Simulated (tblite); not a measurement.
## Polarizability calculation, with input and output: C2H4FNSi

- system: C2H4FNSi, SMILES N=C=C(F)[SiH3]
- method: GFN2-xTB, R-SCC (tblite 0.8.0)

The geometry comes from this level: GFN2-xTB.

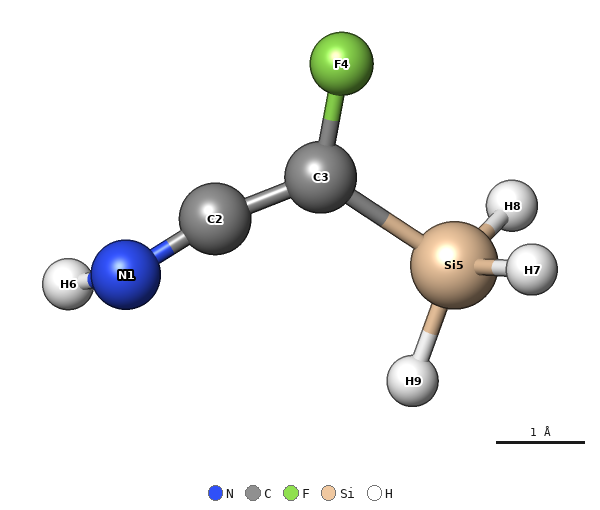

The input geometry (ball-and-stick view, seen at a tilt; atoms are numbered from 1 in the order of the input).

The input (xtb_job.py):
```python
import json
import numpy as np
from tblite.interface import Calculator
from tblite.library import ffi
from tblite.interface import symbols_to_numbers

symbols = list(map(str, np.loadtxt("start.xyz", skiprows=2, usecols=0, dtype=str, ndmin=1)))
numbers = np.array(symbols_to_numbers(symbols))
positions = np.loadtxt("start.xyz", skiprows=2, usecols=(1, 2, 3), ndmin=2) / 0.52917721

def dipole(field):
    calculator = Calculator("GFN2-xTB", numbers, positions, charge=0, uhf=0)
    calculator.set("verbosity", 0)
    calculator.set("accuracy", 0.01)
    calculator.add("electric-field", ffi.new("double[3]", list(field)))
    return calculator.singlepoint()

F = 0.001  # field step, atomic units
res = dipole([0.0, 0.0, 0.0])
alpha = np.array([(dipole(F * v).get('dipole') - dipole(-F * v).get('dipole')) / (2 * F) for v in np.eye(3)])
print(f"E = {res.get('energy'):.8f} Eh")
print("polarizability tensor (bohr^3)")
for row in alpha:
    print("".join(f"{v:12.4f}" for v in row))
w = np.linalg.eigvalsh((alpha + alpha.T) / 2)
print("principal values", np.round(w, 3), " isotropic %.3f" % w.mean())
out = {k: np.asarray(res.get(k)).tolist() for k in ("energy", "gradient", "charges", "dipole", "orbital-energies", "orbital-occupations")}
out.update(symbols=symbols, positions=(positions * 0.529177210903).tolist(), alpha=alpha.tolist())
json.dump(out, open("results.json", "w"))
```

File start.xyz:
```
9

N      0.921380     2.234810    -0.081230
C      0.567580     1.147330    -0.485790
C      0.312920    -0.113880    -0.677920
F      0.620590    -0.730720    -1.859170
Si    -0.539910    -1.210760     0.603510
H      0.352910     3.064570    -0.186730
H      0.355710    -2.314980     0.945410
H     -1.766870    -1.722250    -0.009930
H     -0.824310    -0.354110     1.751850
```

Machine: 1 thread of Intel Xeon @ 2.70GHz, 189 GiB of memory available, shared host.

Run as:
```bash
python xtb_job.py
```

Output:
```
E = -15.63301522 Eh
polarizability tensor (bohr^3)
     38.3062     11.6669     -3.1609
     11.6671     80.9175      0.3811
     -3.1607      0.3813     41.0671
principal values [33.925 42.459 83.907]  isotropic 53.430
```

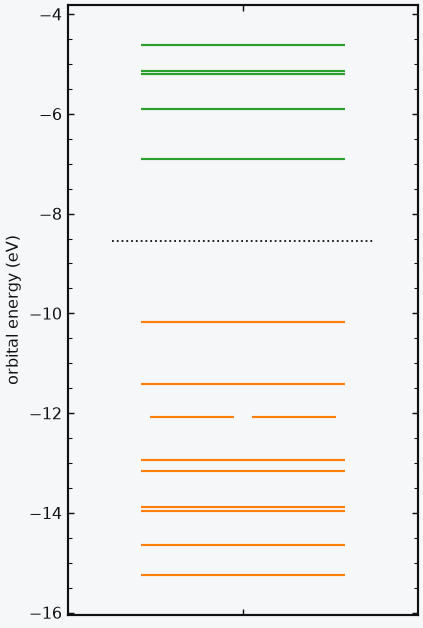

Orbital energies near the frontier; the dotted line parts filled from empty levels, and levels within 0.02 eV of each other stand side by side. Highest filled −10.18 eV, lowest empty −6.90 eV, 3.28 eV apart.

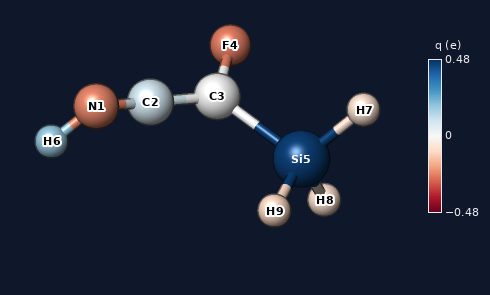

Mulliken charges, as the colour of each atom (ball-and-stick view, seen at a tilt; atoms are numbered from 1 in the order of the input). By element: N −0.23, C 0.00 to +0.09, F −0.24, Si +0.45 and H −0.10 to +0.18 e.

Key numbers:

```tsv
quantity	value
outcome	converged
total energy	−15.633015 hartree
basis functions	29
largest force	0.020 eV/Å
HOMO	−10.18 eV
LUMO	−6.90 eV
dipole moment	2.58 D
peak memory	0.067 GiB
```

Timing: the tblite run behind this (9 atoms in its input) took 0.31 s on one thread of Intel Xeon at 2.7 GHz. The machine was shared with other jobs, which can slow a run.
